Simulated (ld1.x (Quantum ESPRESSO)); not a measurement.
# Te: generating and testing an ultrasoft potential

Task: generate the file, and judge it by its errors in other configurations, its logarithmic derivatives, its ghosts and its cutoff.

Method: ld1.x (Quantum ESPRESSO) 7.5, PBE, scalar-relativistic.

1 further run of the same task is left out (it didn't finish).

### Step 1. Settings

The settings as typed:

- element: tellurium (Te, Z = 52)
- type: ultrasoft
- frozen core: [Kr] 4d10
- valence charge: 6
- reference configuration: 5s1.5 5p4.5
- partial waves: 5s (bound): rcut 1.35, rcutus 1.80 bohr; 5s channel at 2 Ry: rcut 1.35, rcutus 1.80 bohr; 5p (bound): rcut 1.95, rcutus 2.15 bohr; 5p channel at 2.6 Ry: rcut 1.95, rcutus 2.15 bohr; 5d channel at 0.3 Ry: rcut 1.75, rcutus 3.06 bohr
- local potential: all-electron potential smoothed inside 1.85 bohr (lloc = -1)
- core correction: not asked for
- augmentation charge: PSQ, inside the norm-conserving radii

### Step 2. The generation run

Contents of Te.in:

```
 &input
   title='Te', zed=52., rel=1, dft='PBE', iswitch=3,
   config='[Kr] 4d10 5s1.5 5p4.5 5d-2',
   nld=3, rlderiv=3.30, eminld=-3.0, emaxld=5.0, deld=0.02
 /
 &inputp
   pseudotype=3, tm=.true., lloc=-1, rcloc=1.85,
   nlcc=.false.,
   which_augfun='PSQ', rmatch_augfun_nc=.true.,
   file_pseudopw='Te.UPF', file_wfcaegen='ae.wfc', file_wfcncgen='nc.wfc', file_beta='beta', file_chi='chi', file_wfcusgen='us.wfc'
 /
5
5S  1  0   1.50   0.00  1.35  1.80  0.0
5S  1  0   0.00   2.00  1.35  1.80  0.0
5P  2  1   4.50   0.00  1.95  2.15  0.0
5P  2  1   0.00   2.60  1.95  2.15  0.0
5D  3  2  -2.00   0.30  1.75  3.06  0.0
 &test
   configts(1)='5s1.5 5p4.5'
 /
```

Run with:

```console
$ ld1.x < Te.in > Te.out
```

What the program wrote to Te.out (without the banner and most projector matrices):

```text
     Program LD1 v.7.5

     !!!!!!!!!!!!!!!!!!! WARNING !!!!!!!!!!!!!!!!!!!!!!!
     Message from routine ld1_readin:
     US requires at least two energies per channel 5D
     !!!!!!!!!!!!!!!!!!!!!!!!!!!!!!!!!!!!!!!!!!!!!!!!!!!
     --------------------------- All-electron run ----------------------------

     Te
     scalar relativistic calculation

     atomic number is 52.00
     dft =PBE   lsd =0 sic =0 latt =0  beta=0.20 tr2=1.0E-14
     Exchange-correlation= PBE
                           (   1   4   3   4   0   0   0)
     mesh =1245 r(mesh) =  99.36066 a.u. xmin = -7.00 dx = 0.01250
     1 Ry =  13.60569312 eV, c = 137.03599908

     n l     nl                  e(Ry)          e(Ha)          e(eV)
     1 0     1S 1( 2.00)     -2324.7642     -1162.3821    -31630.0284
     2 0     2S 1( 2.00)      -356.5459      -178.2730     -4851.0546
     2 1     2P 1( 6.00)      -320.0647      -160.0324     -4354.7026
     3 0     3S 1( 2.00)       -70.9968       -35.4984      -965.9604
     3 1     3P 1( 6.00)       -59.1395       -29.5697      -804.6339
     4 0     4S 1( 2.00)       -12.1347        -6.0674      -165.1017
     4 1     4P 1( 6.00)        -8.4610        -4.2305      -115.1179
     3 2     3D 1(10.00)       -41.2162       -20.6081      -560.7745
     4 2     4D 1(10.00)        -3.1114        -1.5557       -42.3331
     5 0     5S 1( 1.50)        -1.1384        -0.5692       -15.4893
     5 1     5P 1( 4.50)        -0.4581        -0.2291        -6.2329

     final scf error:  4.7E-15 reached in  25 iterations

     Etot =  -13588.631445 Ry,   -6794.315723 Ha, -184882.749408 eV

     Ekin =   14237.748869 Ry,    7118.874434 Ha,  193714.441872 eV
     Encl =  -32869.248073 Ry,  -16434.624037 Ha, -447208.902470 eV
     Eh   =    5393.850233 Ry,    2696.925117 Ha,   73387.071026 eV
     Exc  =    -350.982474 Ry,    -175.491237 Ha,   -4775.359837 eV

     normalization and overlap integrals

     s(1S/1S) =  1.000000  <r> =   0.0278  <r2> =    0.0010  r(max) =   0.0178
     s(2S/2S) =  1.000000  <r> =   0.1198  <r2> =    0.0169  r(max) =   0.1014
     s(2P/2P) =  1.000000  <r> =   0.1048  <r2> =    0.0134  r(max) =   0.0810
     s(3S/3S) =  1.000000  <r> =   0.3221  <r2> =    0.1186  r(max) =   0.2934
     s(3P/3P) =  1.000000  <r> =   0.3202  <r2> =    0.1189  r(max) =   0.2861
     s(4S/4S) =  1.000000  <r> =   0.7646  <r2> =    0.6606  r(max) =   0.7038
     s(4P/4P) =  1.000000  <r> =   0.8209  <r2> =    0.7685  r(max) =   0.7399
     s(3D/3D) =  1.000000  <r> =   0.2968  <r2> =    0.1043  r(max) =   0.2372
     s(4D/4D) =  1.000000  <r> =   0.9708  <r2> =    1.1080  r(max) =   0.8076
     s(5S/5S) =  1.000000  <r> =   2.0759  <r2> =    4.8939  r(max) =   1.7972
     s(5P/5P) =  1.000000  <r> =   2.6444  <r2> =    8.1043  r(max) =   2.1679

     ------------------------ End of All-electron run ------------------------

     --------------------- Generating US pseudopotential ---------------------

      Generating local potential from pseudized AE potential:
      Matching radius rcloc =   1.8500

      Local pseudo, rcloc= 1.866 Estimated cut-off energy=     7.12 Ry
      Wfc-us  5S rcutus= 1.820  Estimated cut-off energy=    13.51 Ry
      Wfc-us  5S rcutus= 1.820  Estimated cut-off energy=    19.08 Ry
      Wfc-us  5P rcutus= 2.168  Estimated cut-off energy=    15.94 Ry
      Wfc-us  5P rcutus= 2.168  Estimated cut-off energy=    23.95 Ry
      Wfc-us  5D rcutus= 3.076  Estimated cut-off energy=    11.53 Ry

     Q pseudized with Bessel functions
     Expected ecutrho=     131.0637 due to l1=  0   l2=  2

     ------------------- End of pseudopotential generation -------------------

     [... the all-electron block is printed once more ...]


     Computing logarithmic derivative in   3.29539
     Computing logarithmic derivative in   3.29539
     Computing the partial wave expansion
     R is outside the sphere for l=    0 j= 0.00
     R is outside the sphere for l=    0 j= 0.00
     R is outside the sphere for l=    1 j= 0.00
     R is outside the sphere for l=    1 j= 0.00
     R is outside the sphere for l=    2 j= 0.00

     ---------------------- Testing the pseudopotential ----------------------

     Te
     scalar relativistic calculation

     atomic number is 52.00   valence charge is  6.00
     dft =PBE   lsd =0 sic =0 latt =0  beta=0.20 tr2=1.0E-14
     mesh =1245 r(mesh) =  99.36066 xmin = -7.00 dx = 0.01250

     n l     nl             e AE (Ry)        e PS (Ry)    De AE-PS (Ry)
     1 0     5S   1( 1.50)       -1.13844       -1.13845        0.00001
     2 1     5P   1( 4.50)       -0.45811       -0.45811        0.00000

     eps = 2.1E-15  iter =  4

     Etot =  -13588.631445 Ry,   -6794.315723 Ha, -184882.749408 eV
     Etotps =   -15.828955 Ry,      -7.914477 Ha,    -215.363902 eV

     Ekin =       5.124026 Ry,       2.562013 Ha,      69.715921 eV
     Encl =     -34.572465 Ry,     -17.286232 Ha,    -470.382347 eV
     Ehrt =      13.049227 Ry,       6.524613 Ha,     177.543776 eV
     Ecxc =      -3.411602 Ry,      -1.705801 Ha,     -46.417216 eV
     Epseu=       3.981860 Ry,       1.990930 Ha,      54.175965 eV

     ---------------------- End of pseudopotential test ----------------------
```

It took 1.1 s on 1 thread, shared host. This counts the later configuration tests of the new file too.

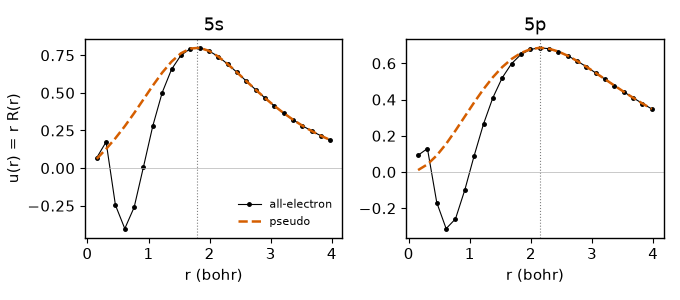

All-electron and pseudo partial waves (5s, 5p), with the matching radii dotted. The curves join 26 sampled radii, too few to resolve the innermost nodes.

### Step 3. Testing the new file in other configurations

Contents of Te.test.in:

```
 &input
   title='Te', zed=52., rel=1, dft='PBE', iswitch=2,
   config='[Kr] 4d10 5s1.5 5p4.5 5d-2'
 /
 &test
   file_pseudo='Te.UPF', nconf=8,
   configts(1)='5s1.5 5p4.5',
   configts(2)='5s2 5p4',
   configts(3)='5s2 5p3',
   configts(4)='5s2 5p2',
   configts(5)='5s2 5p1',
   configts(6)='5s2 5p4.3',
   configts(7)='5s2 5p0',
   configts(8)='5s1 5p5'
 /
```

Run with:

```console
$ ld1.x < Te.test.in > Te.test.out
```

Te.test.out, the pseudopotential blocks (excerpt; [...] marks lines left out):

```text
     ---------------------- Testing the pseudopotential ----------------------

     Te
     scalar relativistic calculation

     atomic number is 52.00   valence charge is  6.00
     dft =PBE   lsd =0 sic =0 latt =0  beta=0.20 tr2=1.0E-14
     mesh =1245 r(mesh) =  99.36066 xmin = -7.00 dx = 0.01250

     n l     nl             e AE (Ry)        e PS (Ry)    De AE-PS (Ry)
     1 0     5S   1( 1.50)       -1.13844       -1.13845        0.00001
     2 1     5P   1( 4.50)       -0.45811       -0.45811        0.00000

     eps = 2.1E-15  iter =  4

     Etot =  -13588.631445 Ry,   -6794.315723 Ha, -184882.749408 eV
     Etotps =   -15.828955 Ry,      -7.914477 Ha,    -215.363902 eV

     Ekin =       5.124026 Ry,       2.562013 Ha,      69.715921 eV
     Encl =     -34.572465 Ry,     -17.286232 Ha,    -470.382347 eV
     Ehrt =      13.049227 Ry,       6.524613 Ha,     177.543776 eV
     Ecxc =      -3.411602 Ry,      -1.705801 Ha,     -46.417216 eV
     Epseu=       3.981860 Ry,       1.990930 Ha,      54.175965 eV

     ---------------------- End of pseudopotential test ----------------------

     ---------------------- Testing the pseudopotential ----------------------

     Te
     [...]
     n l     nl             e AE (Ry)        e PS (Ry)    De AE-PS (Ry)
     1 0     5S   1( 2.00)       -1.11044       -1.10987       -0.00057
     2 1     5P   1( 4.00)       -0.43754       -0.43730       -0.00025

     eps = 7.4E-15  iter = 19

     Etot =  -13588.969734 Ry,   -6794.484867 Ha, -184887.352059 eV
     Etotps =   -16.167032 Ry,      -8.083516 Ha,    -219.963674 eV
     dEtot_ae =      -0.338289 Ry
     dEtot_ps =      -0.338077 Ry,   Delta E=      -0.000212 Ry

     [...]
     ---------------------- End of pseudopotential test ----------------------

     ---------------------- Testing the pseudopotential ----------------------

     Te
     [...]
     n l     nl             e AE (Ry)        e PS (Ry)    De AE-PS (Ry)
     1 0     5S   1( 2.00)       -1.72300       -1.72522        0.00222
     2 1     5P   1( 3.00)       -1.00564       -1.00579        0.00015

     eps = 3.1E-15  iter = 11

     Etot =  -13588.254684 Ry,   -6794.127342 Ha, -184877.623306 eV
     Etotps =   -15.452143 Ry,      -7.726072 Ha,    -210.237117 eV
     dEtot_ae =       0.376762 Ry
     dEtot_ps =       0.376812 Ry,   Delta E=      -0.000050 Ry

     [...]
     ---------------------- End of pseudopotential test ----------------------
```

5 tests gave no usable energy difference (5s2 5p2; 5s2 5p1; 5s2 5p4.3; 5s2 5p0; others); the test run stopped with "negative rho".

The tests as a table, with energies relative to 5s1.5 5p4.5.

| valence configuration | charge | ΔE all-electron (eV) | error AE − PS (meV) |
| --- | --- | --- | --- |
| 5s2 5p4 | 0 | -4.603 | -2.9 |
| 5s2 5p3 | +1 | 5.126 | -0.7 |

### Step 4. Does it scatter like the atom?

Taken from the files of the generation run. The phase is arctan(r·u′/u) with u = r·R, unwrapped, with energies in Ry. A pole is an energy at which the radial function vanishes at the test radius. The pseudo phase is shifted by a multiple of π to meet the all-electron one at the reference energy. Levels narrower than the energy grid can be missing from the poles. The last column is the largest difference on the grid between −1 and +1 Ry.

| channel | radius (bohr) | reference (Ry) | poles AE | poles PS | window around the reference with phases within 0.05 rad (Ry) | largest difference near zero (rad) |
| --- | --- | --- | --- | --- | --- | --- |
| s | 3.29 | -1.14 | -0.88, 3.74 | -0.88, 3.73, 4.70 | below 4.6 | 0.000 |
| p | 3.29 | -0.46 | 0.09, 4.81 | 0.09, 4.78 | the whole range | 0.000 |
| d | 3.29 | 0.30 | 1.69 | 1.59, 4.81 | below 2.2 | 0.008 |

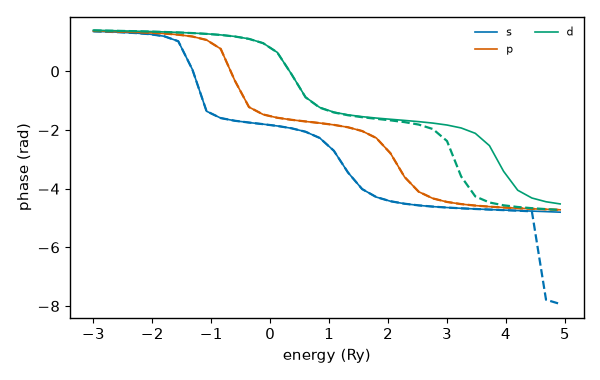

All-electron (solid) and pseudo (dashed) phases against energy.

### Step 5. Plane-wave convergence, by spherical Bessel functions

A separate test, outside the generator: the pseudo-atom's Hamiltonian at the reference potential is diagonalised in spherical Bessel functions j_l(qr) that vanish at 20 bohr, with q² up to the cutoff.

All-electron valence levels (Ry): 5s -1.1384, 5p -0.4581. The lowest levels of each channel (Ry) by cutoff; the last column sums, over occupied levels, occupation times the distance from the level at 400 Ry. A positive value at high cutoff is not a bound level.

| cutoff (Ry) | s #1 | p #1 | d #1 | f #1 | Σ f·Δε (mRy) |
| --- | --- | --- | --- | --- | --- |
| 8 | -1.1261 | -0.4577 | 0.0558 | 0.1132 | 20.5 |
| 10 | -1.1344 | -0.4579 | 0.0558 | 0.1132 | 7.2 |
| 12 | -1.1374 | -0.4579 | 0.0558 | 0.1132 | 2.6 |
| 15 | -1.1379 | -0.4580 | 0.0558 | 0.1132 | 1.5 |
| 18 | -1.1380 | -0.4581 | 0.0558 | 0.1132 | 1.2 |
| 21 | -1.1381 | -0.4581 | 0.0558 | 0.1132 | 0.7 |
| 25 | -1.1383 | -0.4581 | 0.0558 | 0.1132 | 0.4 |
| 30 | -1.1384 | -0.4581 | 0.0558 | 0.1132 | 0.3 |
| 400 | -1.1385 | -0.4581 | 0.0558 | 0.1132 | 0.0 |

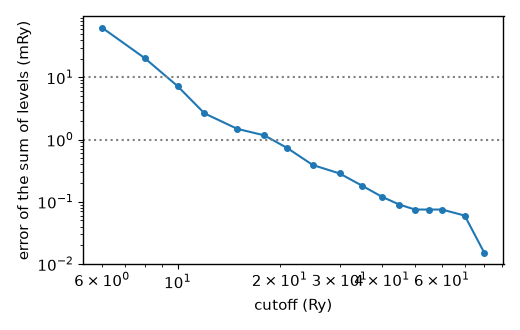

Occupation-weighted error of the valence levels against the cutoff; the dotted lines mark 10 and 1 mRy.

The sum stays within 10 mRy from 10 Ry and within 1 mRy from 21 Ry. The sum leaves out empty levels, which can need more. Ghost test: no level below the all-electron spectrum of its channel (s, p, d, f tested).

### Step 6. Summary of results

| quantity | value |
| --- | --- |
| cutoffs for 10 and 1 mRy, occupied levels | 10 Ry and 21 Ry |
| bound ghosts | none found |
| largest test error (AE − PS) | -2.9 meV, for 5s2 5p4 (5 tests unsolved) |
| largest phase difference near zero energy, channels read | 0.008 rad |
| lowest eigenvalue of the overlap (Bessel basis) | 0.465 (s) |
| density cutoff estimated by the generator | 131 Ry |

What this shows: The worst unpolarised test, 5s2 5p4, is off by 2.9 meV on 4.6 eV; by total energies transferability rates as very good where solved. The test run broke off, so later configurations gave nothing; the verdict rests on few tests. The potential is soft on the atom at that tolerance: the looser tolerance needs 10 Ry. The slowest occupied level is 5s: taken alone it needs 15 Ry to come within 1 mRy, against 8 Ry for 5p. No bound ghost shows below the valence levels. Near zero energy the phases of the channels with partial waves agree within 0.008 rad. All of this concerns the isolated atom, not yet a solid.
